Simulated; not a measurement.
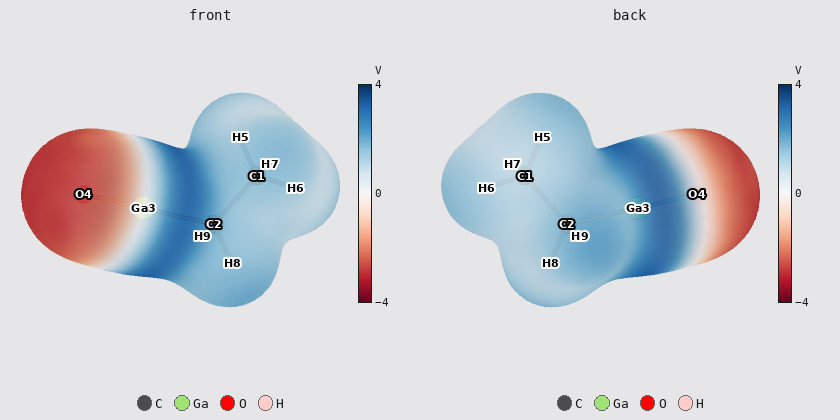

Figure. C$_{2}$H$_{5}$GaO (SMILES C[CH2][Ga+][O-]). The molecular electrostatic potential painted on the density surface at 0.004 e/bohr³, seen from the front and from behind; the colour scale runs from red (negative) to blue (positive).

Geometry: PBE0-D3(BJ)/def2-SVP.

Computed with an electronic-structure code, isolated molecule in a Gaussian basis; Kohn-Sham density functional theory, functional PBE0.

Input file:

```
crystal:
  periodic: [false, false, false]
  atoms:
    - symbol: C
      position_ang: [-1.934901, 0.945207, 0.741084]
    - symbol: C
      position_ang: [-1.317216, 1.892017, -0.284290]
    - symbol: Ga
      position_ang: [0.202592, 2.908902, 0.370776]
    - symbol: O
      position_ang: [1.489855, 3.768888, 0.928848]
    - symbol: H
      position_ang: [-1.214996, 0.191127, 1.093307]
    - symbol: H
      position_ang: [-2.788044, 0.403291, 0.303288]
    - symbol: H
      position_ang: [-2.308300, 1.481681, 1.626371]
    - symbol: H
      position_ang: [-2.051100, 2.631729, -0.643679]
    - symbol: H
      position_ang: [-0.962775, 1.347000, -1.174374]
basis:
  gaussian:
    orbitals: def2-TZVPD
hamiltonian:
  xc: pbe0
output:
  forces: true
  orbitals: {seedname: orbitals}
```

Run with:

```sh
dft run input.yaml --threads 2 --pin off --max-ram 4350MiB --events-out events.jsonl --progress --plain --runs-dir runs
```

> Which sites attract a positive test charge, and which a negative one?

A positive charge is drawn to the negative regions and a negative charge to the positive ones. The most negative region (about −2.9 V) lies over O4, the most positive (about +3.2 V) over Ga3. O4 is a likely acceptor of a hydrogen bond.

The run behind this (9 atoms in its input) took 6 s on 2 threads of Arm Neoverse V2. The host was shared, and the program was a development build.
